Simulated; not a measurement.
# Scatterers in a linear Sn chain, part 4 of 5

Wanted: T(E), conductance and thermopower of the chain with each of a few defects.

DFT LDA, plane waves, PAW; relaxation of a chain's period (the session's first sound run).

So far, transmission at the energy nearest the Fermi level, one spin: step 5 (transmission between the leads, defect S placed at the …) 0.965. Also conductance of the lead as this run defines it (G₀): step 3 (the wire at its relaxed period) 3.00.

## 7. Relaxing the junction, spin collinear, defect O set into the chain

This step: DFT LDA, plane waves, PAW; relaxation of a junction in a chain, ends held.

System of this step: linear Sn chain, O set into the chain. The cell holds 13 atoms: 12 Sn and 1 O. Cell: a = 7.500 Å, b = 7.500 Å, c = 33.232 Å, α = 90.0°, β = 90.0°, γ = 90.0°. Regions: held atoms, 7 atoms (7 Sn); free atoms, 6 atoms (5 Sn and 1 O). Vacuum lies along a and b. The structure's axis is c.

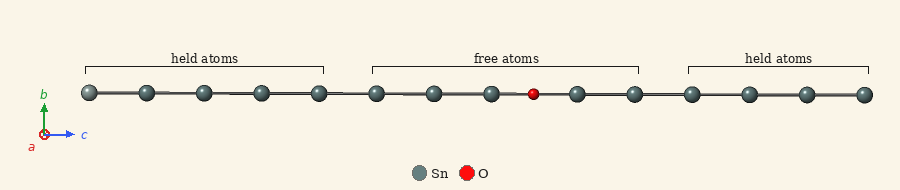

The cell of this step (tin teal, oxygen red). Some periodic images of atoms are drawn too.

6 atoms at the defect are free to relax, while 7 stay where the perfect chain has them, so that the ends still repeat as a lead.

input.yaml reads:

```yaml
crystal:
  lattice:
    - [7.5, 0.0, 0.0]
    - [0.0, 7.5, 0.0]
    - [0.0, 0.0, 33.2320208059]
  atoms:
    - { symbol: Sn, position: [0.5, 0.5, 0.0] }
    - { symbol: Sn, position: [0.5, 0.5, 0.080049352] }
    - { symbol: Sn, position: [0.5, 0.5, 0.160098704] }
    - { symbol: Sn, position: [0.5, 0.5, 0.240148056] }
    - { symbol: Sn, position: [0.5, 0.5, 0.320197408] }
    - { symbol: Sn, position: [0.5, 0.5, 0.40024676] }
    - { symbol: Sn, position: [0.5, 0.5, 0.480296112] }
    - { symbol: Sn, position: [0.5, 0.5, 0.59975324] }
    - { symbol: Sn, position: [0.5, 0.5, 0.679802592] }
    - { symbol: Sn, position: [0.5, 0.5, 0.759851944] }
    - { symbol: Sn, position: [0.5, 0.5, 0.839901296] }
    - { symbol: Sn, position: [0.5, 0.5, 0.919950648] }
    - { symbol: O, position: [0.5, 0.5, 0.538899229], spin: 0.3 }
magnetization:
  spin_polarized: true
kpoints:
  mp_grid: { grid: [1, 1, 2] }
scf:
  occupations: { method: fermi_dirac, width: 0.05 }
hamiltonian:
  xc: lda
relax:
  constraints: [{ sites: [0, 1, 2, 3, 9, 10, 11] }]
  f_tol: 0.03
  max_steps: 40
```

Launch:

```console
dft run input.yaml --threads 4 --pin off --max-ram 8192MiB --backend cpu --events-out ev --progress --plain --runs-dir out
```

Numbers of over 12 decimals in the logs are rounded to 6 here.

The program printed:

```text
[...]
Crystal: 13 atoms, lattice volume = 1869.301 Å³
Basis set: ecut = 420 eV, 36583 PW (Γ)
Bands: 105, of which v1, the nominal top of the filled ones, is band 87 counted from 1 (86 counted from 0)
Symmetry: 8 space group operations
[...]
k-points: 2
[...]
Starting moments: Σ|m| = 0.3 μB on 1 of 13 sites
[...]
SCF iter   1: F=—  HF=-71091.871342 eV  |F-HF|=—  |Δ(HF+E_count)|=         —  Δρ=1.24e-2 (↑9.16e-3 ↓1.24e-2)  dr2=1.31e1  dr2_m=5.77e-2  M=0.041 μB ∫|m|=0.085 μB  β_m=0.30  ethr=3.10e-3  ⟨swp⟩=6.0  Hψ=1536  notcnv=0
[...]
spin=Collinear: LDOS preconditioning applied to the charge; magnetization (m = ρ↑ − ρ↓) channel mixes plain (no charge-response kernel on spin).
SCF iter   2: F=—  HF=-71089.901340 eV  |F-HF|=—  |Δ(HF+E_count)|=    1.97e0  Δρ=8.00e-3 (↑5.82e-3 ↓8.00e-3)  dr2=6.45e0  dr2_m=2.79e-2  M=0.041 μB ∫|m|=0.079 μB  β_m=0.30  ethr=3.10e-3  ⟨swp⟩=2.5  Hψ=637  notcnv=0  defer=11
[...]
SCF iter  14: F=-71088.341178 eV  HF=-71088.341178 eV  |F-HF|=4.53e-8  |Δ(HF+E_count)|=   1.83e-7  Δρ=1.11e-6 (↑1.11e-6 ↓1.06e-6)  dr2=5.75e-9  dr2_m=1.95e-8  M=0.002 μB ∫|m|=0.004 μB  ethr=1.82e-11  ⟨swp⟩=2.2  Hψ=785  notcnv=0
[...]
SCF 1 converged in 14 iterations: F = -71088.341178 eV  dr2 = 5.75e-9
[...]
relax step   1: F+E_penalty+E_count = -71088.34117836 eV  Δ(F+E_penalty+E_count) = +0.000e0 eV  max|allowed force component| = 1.121e0 eV/Å  Δτ_max = 0.0000 Å  (14 SCF iters, dr2 threshold 2.25e-5 eV, accepted)
[...]
Starting moments: Σ|m| = 0.3 μB on 1 of 13 sites; this step starts from the density that it was given
[...]
SCF iter   1: F=—  HF=-71088.444188 eV  |F-HF|=—  |Δ(HF+E_count)|=         —  Δρ=8.62e-4 (↑8.62e-4 ↓8.62e-4)  dr2=9.84e-1  dr2_m=7.92e-6  M=0.002 μB ∫|m|=0.005 μB  β_m=0.30  ethr=5.66e-4  ⟨swp⟩=1.0  Hψ=1332  notcnv=0  defer=22
[...]
spin=Collinear: Resta preconditioning applied to the charge; magnetization (m = ρ↑ − ρ↓) channel mixes plain (no charge-response kernel on spin).
SCF iter   2: F=—  HF=-71089.434056 eV  |F-HF|=—  |Δ(HF+E_count)|=   9.90e-1  Δρ=3.51e-3 (↑3.51e-3 ↓3.51e-3)  dr2=4.39e1  dr2_m=4.30e-6  M=0.001 μB ∫|m|=0.003 μB  β_m=0.08  ethr=5.65e-4  ⟨swp⟩=4.0  Hψ=532  notcnv=0  defer=22  recentre
[...]
SCF iter  11: F=-71088.398076 eV  HF=-71088.398080 eV  |F-HF|=3.88e-6  |Δ(HF+E_count)|=   4.89e-6  Δρ=5.75e-6 (↑5.75e-6 ↓5.69e-6)  dr2=7.08e-6  dr2_m=6.83e-9  M=0.001 μB ∫|m|=0.002 μB  ethr=4.51e-8  ⟨swp⟩=2.0  Hψ=940  notcnv=0
[...]
SCF 2 converged in 11 iterations: F = -71088.398076 eV  dr2 = 7.08e-6
relax step   2: F+E_penalty+E_count = -71088.39807573 eV  Δ(F+E_penalty+E_count) = -5.690e-2 eV  max|allowed force component| = 4.548e-1 eV/Å  Δτ_max = 0.1106 Å  (11 SCF iters, dr2 threshold 7.86e-5 eV, accepted)
SCF iter   1: F=—  HF=-71088.410583 eV  |F-HF|=—  |Δ(HF+E_count)|=         —  Δρ=2.91e-4 (↑2.47e-4 ↓2.91e-4)  dr2=3.75e-2  dr2_m=1.11e-4  M=0.001 μB ∫|m|=0.003 μB  β_m=0.30  ethr=5.91e-4  ⟨swp⟩=3.0  Hψ=658  notcnv=0  defer=22
[...]
SCF iter  12: F=-71088.407020 eV  HF=-71088.407021 eV  |F-HF|=4.37e-8  |Δ(HF+E_count)|=   4.62e-8  Δρ=1.04e-6 (↑9.37e-7 ↓1.04e-6)  dr2=9.27e-8  dr2_m=5.98e-9  M=0.000 μB ∫|m|=0.001 μB  ethr=1.11e-10  ⟨swp⟩=1.0  Hψ=1178  notcnv=0
[...]
SCF 3 converged in 12 iterations: F = -71088.407020 eV  dr2 = 9.27e-8
relax step   3: F+E_penalty+E_count = -71088.40702049 eV  Δ(F+E_penalty+E_count) = -8.945e-3 eV  max|allowed force component| = 1.688e-1 eV/Å  Δτ_max = 0.0302 Å  (12 SCF iters, dr2 threshold 1.29e-5 eV, accepted)
[...]
relax step   4: F+E_penalty+E_count = -71088.40781915 eV  Δ(F+E_penalty+E_count) = -7.987e-4 eV  max|allowed force component| = 3.889e-2 eV/Å  Δτ_max = 0.0102 Å  (10 SCF iters, dr2 threshold 3.93e-6 eV, accepted)
SCF iter   1: F=—  HF=-71088.408335 eV  |F-HF|=—  |Δ(HF+E_count)|=         —  Δρ=4.56e-5 (↑3.27e-5 ↓4.56e-5)  dr2=2.10e-4  dr2_m=5.21e-6  M=0.000 μB ∫|m|=0.001 μB  β_m=0.30  ethr=4.25e-6  ⟨swp⟩=2.0  Hψ=910  notcnv=0  defer=22
[...]
SCF iter  12: F=-71088.407872 eV  HF=-71088.407872 eV  |F-HF|=3.57e-8  |Δ(HF+E_count)|=  8.15e-10  Δρ=1.58e-7 (↑1.37e-7 ↓1.58e-7)  dr2=3.68e-8  dr2_m=9.35e-11  M=0.000 μB ∫|m|=0.000 μB  ethr=5.59e-12  ⟨swp⟩=1.5  Hψ=936  notcnv=0
[...]
SCF 5 converged in 12 iterations: F = -71088.407872 eV  dr2 = 3.68e-8
[...]
relax step   5: F+E_penalty+E_count = -71088.40787243 eV  Δ(F+E_penalty+E_count) = -5.327e-5 eV  max|allowed force component| = 5.040e-3 eV/Å  Δτ_max = 0.0044 Å  (12 SCF iters, accepted)
SCF converged after 12 iterations
Magnetization: 0.0000 μB (87.0000 up, 87.0000 down)
Absolute magnetization: 0.0001 μB (∫|ρ↑−ρ↓|, with the PAW one-centre terms)
[...]
Per-site moments (μB) at R_I (Å): [(9.839852103584395e-7, 1.097333), (9.049251511333892e-7, 1.097333), (-2.0520984717770298e-6, 1.097333), (2.969713017682636e-6, 1.074318), (-1.7435355714813448e-6, 1.074318), (1.8971760108102391e-6, 1.086688), (9.995832334551605e-7, 0.809298), (6.884188786216259e-7, 0.807974), (1.100843220985186e-6, 1.085429), (-1.0145827515691494e-6, 1.085429), (2.6654204011571718e-6, 1.097333), (-1.8023636906605488e-6, 1.097333), (9.210599053876373e-7, 0.807974)]
Free energy (F): -71088.407872 eV
[...]
Internal energy: -71088.308340 eV  (E = F + TS)
E sigma→0 (E₀):  -71088.358106 eV
Entropy (-TS):   -0.099532 eV (-7.656 meV/atom)
Fermi energy:    -1.888708 eV
[...]
--- Forces (eV/Å), atoms counted from 1 ---
  atom   1  Sn     0.00000000     0.00000000    -0.15432604
  atom   2  Sn     0.00000000     0.00000000     0.15723601
  atom   3  Sn     0.00000000     0.00000000     0.41122925
  atom   4  Sn    -0.00000000     0.00000000    -0.56936847
  atom   5  Sn     0.00000000     0.00000000     0.00244219
  atom   6  Sn    -0.00000000     0.00000000    -0.00110071
  atom   7  Sn    -0.00000000     0.00000000     0.00288331
  atom   8  Sn     0.00000000     0.00000000    -0.00057626
  atom   9  Sn     0.00000000     0.00000000    -0.00262584
  atom  10  Sn     0.00000000     0.00000000     0.37359808
  atom  11  Sn     0.00000000     0.00000000     0.21447780
  atom  12  Sn     0.00000000     0.00000000    -0.42884127
  atom  13  O      0.00000000     0.00000000    -0.00504048
  max |Σ_I F_I| component: 1.24e-5 eV/Å
--- Relaxed structure (5 steps of the walk, 5 accepted, 0 SCFs on fresh bases) ---
  F+E_penalty+E_count = -71088.40787243 eV   max|allowed force component| = 5.040e-3 eV/Å
  atoms:
    - { symbol: Sn, position: [0.5, 0.5, 0.0] }
    - { symbol: Sn, position: [0.5, 0.5, 0.080049352] }
    - { symbol: Sn, position: [0.5, 0.5, 0.160098704] }
    - { symbol: Sn, position: [0.5, 0.5, 0.240148056] }
    - { symbol: Sn, position: [0.5, 0.5, 0.318518] }
    - { symbol: Sn, position: [0.5, 0.5, 0.397791] }
    - { symbol: Sn, position: [0.5, 0.5, 0.480350] }
    - { symbol: Sn, position: [0.5, 0.5, 0.598328] }
    - { symbol: Sn, position: [0.5, 0.5, 0.680671] }
    - { symbol: Sn, position: [0.5, 0.5, 0.759851944] }
    - { symbol: Sn, position: [0.5, 0.5, 0.839901296] }
    - { symbol: Sn, position: [0.5, 0.5, 0.919950648] }
    - { symbol: O, position: [0.5, 0.5, 0.539387] }
```

Run time: 57 s. Hardware: 4 threads of Arm Neoverse V2, shared host; peak memory 3.3 GiB; 3.6 min of CPU time.

Step by step:

| step | energy less that of the first step (eV) | largest force component (eV/Å) |
| --- | --- | --- |
| 1 | 0.0000 | 1.1211 |
| 2 | -0.0569 | 0.4548 |
| 3 | -0.0658 | 0.1688 |
| 4 | -0.0666 | 0.0389 |
| 5 | -0.0667 | 0.0050 |

The run keeps the 8 symmetry operations that it works with, so distortions that break them were not tested.

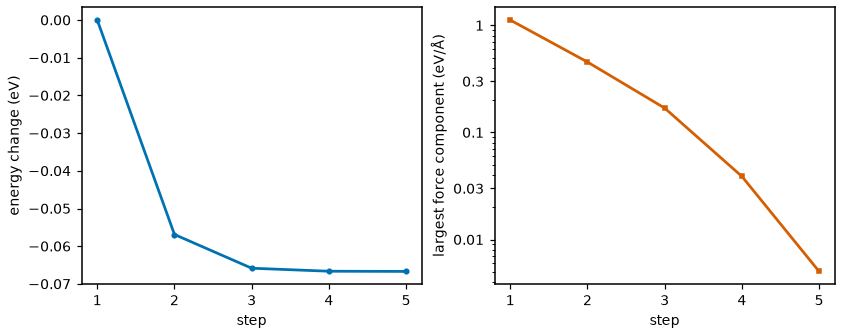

Energy and largest force along the relaxation.

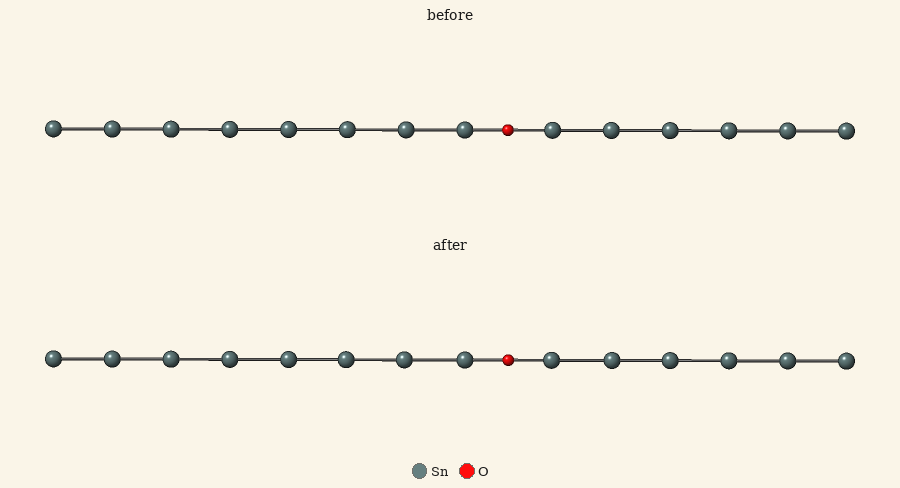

Before and after, at one scale.

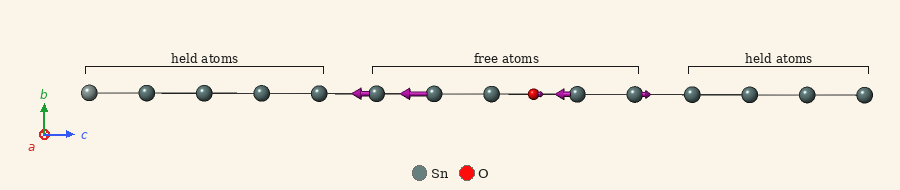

Displacements in the relaxation, exaggerated; the longest in the cell stands for 0.08 Å. Some periodic images of atoms are drawn too.

The atoms that moved most (Å):

| atom | dx | dy | dz | length |
| --- | --- | --- | --- | --- |
| Sn6 | 0.000 | 0.000 | -0.082 | 0.082 |
| Sn5 | 0.000 | 0.000 | -0.056 | 0.056 |
| Sn8 | 0.000 | 0.000 | -0.047 | 0.047 |
| Sn9 | 0.000 | 0.000 | 0.029 | 0.029 |
| O13 | 0.000 | 0.000 | 0.016 | 0.016 |

Numbers from this step:

- energy at zero smearing: -71088.3581 eV

The largest force component on a free atom ends at 0.005 eV/Å, under the limit of 0.03. O ends nearest to Sn at 1.96 Å and Sn at 1.96 Å.

## 8. Transmission between the leads, defect O set into the chain

This step: DFT LDA, plane waves, PAW; transmission of a junction in a chain.

The transmission is computed for this geometry in the same way.

input.yaml reads:

```yaml
crystal:
  lattice:
    - [7.5, 0.0, 0.0]
    - [0.0, 7.5, 0.0]
    - [0.0, 0.0, 33.2320208059]
  atoms:
    - { symbol: Sn, position: [0.5, 0.5, 0.0] }
    - { symbol: Sn, position: [0.5, 0.5, 0.080049352] }
    - { symbol: Sn, position: [0.5, 0.5, 0.160098704] }
    - { symbol: Sn, position: [0.5, 0.5, 0.240148056] }
    - { symbol: Sn, position: [0.5, 0.5, 0.3185184509] }
    - { symbol: Sn, position: [0.5, 0.5, 0.3977912755] }
    - { symbol: Sn, position: [0.5, 0.5, 0.4803498711] }
    - { symbol: Sn, position: [0.5, 0.5, 0.5983282886] }
    - { symbol: Sn, position: [0.5, 0.5, 0.680670969] }
    - { symbol: Sn, position: [0.5, 0.5, 0.759851944] }
    - { symbol: Sn, position: [0.5, 0.5, 0.839901296] }
    - { symbol: Sn, position: [0.5, 0.5, 0.919950648] }
    - { symbol: O, position: [0.5, 0.5, 0.5393873707] }
kpoints:
  mp_grid: { grid: [1, 1, 4] }
scf:
  occupations: { method: fermi_dirac, width: 0.05 }
hamiltonian:
  xc: lda
output:
  transmission:
    e_range: [-2, 2]
    de: 0.035
    kmesh: [1, 1]
    reduced_basis: true
    leads: [[11, 0]]
  dos: { projected: true, e_range: [-4, 3] }
  write_potential: true
  write_density: true
  volumetric_format: npy
```

The program printed:

```text
[...]
Crystal: 13 atoms, lattice volume = 1869.301 Å³
Basis set: ecut = 420 eV, 36583 PW (Γ)
Bands: 105, of which v1, the nominal top of the filled ones, is band 87 counted from 1 (86 counted from 0)
Symmetry: 8 space group operations
[...]
k-points: 3 of 4 (time reversal used)
[...]
SCF iter   1: F=—  HF=-71088.610691 eV  |F-HF|=—  |Δ(HF+E_count)|=         —  Δρ=4.71e-3  dr2=2.91e0  ethr=1.77e-3  ⟨swp⟩=6.0  Hψ=1199  notcnv=0
[...]
SCF iter  11: F=-71088.429626 eV  HF=-71088.429626 eV  |F-HF|=4.52e-8  |Δ(HF+E_count)|=   1.01e-8  Δρ=8.52e-7  dr2=5.28e-8  ethr=5.75e-11  ⟨swp⟩=13.0  Hψ=974  notcnv=0
SCF 1 converged in 11 iterations: F = -71088.429626 eV  dr2 = 5.28e-8
[...]
transmission: 42 of 252 steps passed
transmission: 84 of 252 steps passed
[...]
transmission: 252 of 252 steps passed
[...]
SCF converged after 11 iterations
Free energy (F): -71088.429626 eV
[...]
Internal energy: -71088.308950 eV  (E = F + TS)
E sigma→0 (E₀):  -71088.369288 eV
Entropy (-TS):   -0.120677 eV (-9.283 meV/atom)
Fermi energy:    -1.890956 eV
[...]
--- Band table (eV) ---
  k-point 0: bands = [... 83 lower, -2.2711, -2.2566, -2.2566, -1.8085, -1.8085, -1.6548, -1.6066, -1.6066, ... 14 higher]
  k-point 1: bands = [... 83 lower, -2.4899, -2.2074, -2.2074, -1.8921, -1.8921, -1.5141, -1.5141, -1.3725, ... 14 higher]
  k-point 2: bands = [... 83 lower, -2.5168, -2.1479, -2.1479, -1.9699, -1.9699, -1.4246, -1.4246, -1.1520, ... 14 higher]
--- Transmission ---
  basis      : 497 plane waves across, 42 finite elements along
  points     : 1, standing for a mesh of 1 x 1
[...]
filled         : 19.9 meV over the level at which it is neutral
    channels       : 3.000000e0 a spin
[...]
junction   : crystal 0 to crystal 0, 0.63 to 31.20 Å
    transmission   : 1.391960e0 a spin
[...]
conductance    : 1.9102e14 S/m² at 300 K (1.9098e14 on every other energy)
[...]
resistance     : 2.8153e-3 Ω µm² beyond half of each lead's own
```

Elapsed: 44 s, on 4 threads; peak memory 2.4 GiB; 2.7 min of CPU time.

This step gave:

* energy at zero smearing: -71088.3693 eV
* transmission at the energy nearest the Fermi level, one spin: 1.392
* step of the lead's Hamiltonian: 49.4 meV
* conductance of the junction: 1.387 G₀

Transmission, one spin against energy, zero at the Fermi level:

| energy (eV) | transmission, one spin |
| --- | --- |
| -2.0000 | 0.518 |
| -1.7550 | 0.521 |
| -1.5100 | 0.520 |
| -1.2650 | 0.517 |
| -0.9850 | 0.510 |
| -0.7400 | 0.667 |
| -0.4950 | 0.809 |
| -0.2500 | 1.16 |
| -0.0050 | 1.39 |
| 0.2400 | 1.32 |
| 0.4850 | 1.17 |
| 0.7650 | 1.06 |
| 1.0100 | 1.00 |
| 1.2550 | 0.947 |
| 1.5000 | 0.882 |
| 1.7450 | 0.819 |

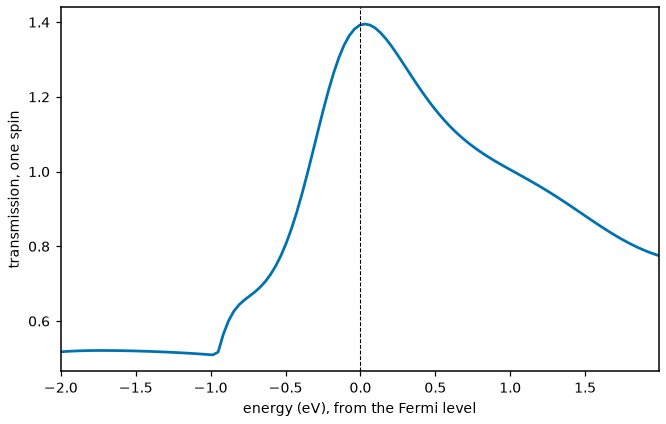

Transmission, one spin against energy.

Table of open channels of the lead, one spin by energy, zero at the Fermi level:

| energy (eV) | open channels of the lead, one spin |
| --- | --- |
| -2.0000 | 1 |
| -1.7550 | 1 |
| -1.5100 | 1 |
| -1.2650 | 1 |
| -0.9850 | 1 |
| -0.7400 | 3 |
| -0.4950 | 3 |
| -0.2500 | 3 |
| -0.0050 | 3 |
| 0.2400 | 3 |
| 0.4850 | 3 |
| 0.7650 | 3 |
| 1.0100 | 3 |
| 1.2550 | 3 |
| 1.5000 | 3 |
| 1.7450 | 3 |

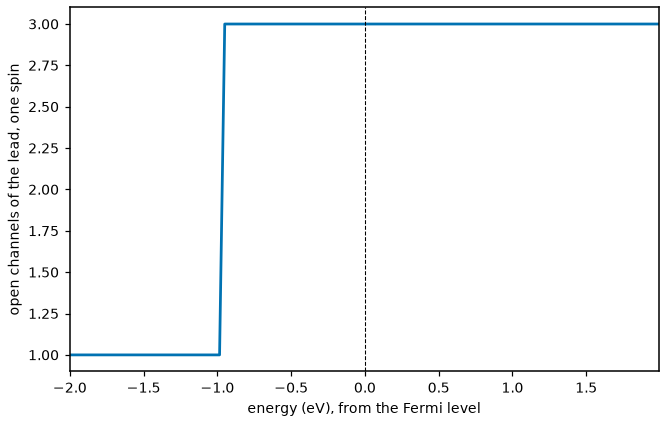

Open channels of the lead, one spin, plotted against energy.

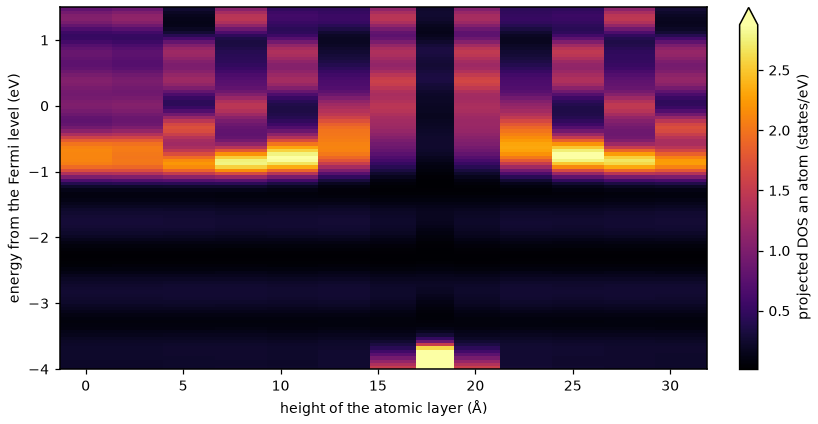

Projected DOS an atom over height of the atomic layer and energy from the Fermi level. Layers: Sn Sn Sn Sn Sn Sn Sn O Sn Sn Sn Sn Sn (hydrogen named only where alone); broadened by a Gaussian of 0.15 eV, since few k-points sample the long cell.

The conductance is 1.39 G₀, with 3 channels a spin open in the lead. The lead's Hamiltonian steps by 49.4 meV, which the program calls too much for a lead.

[end of part 4 of 5]

[Logs are printed without paths, hosts, clocks, repeated set-up lines and the standing remarks that a program may print on its own settings, such as how far it seeks lower states.]

[Hosts, paths, dates, database ids (printed as entryN), source tags and the programs' standing remarks are cut or masked in the printed files.]
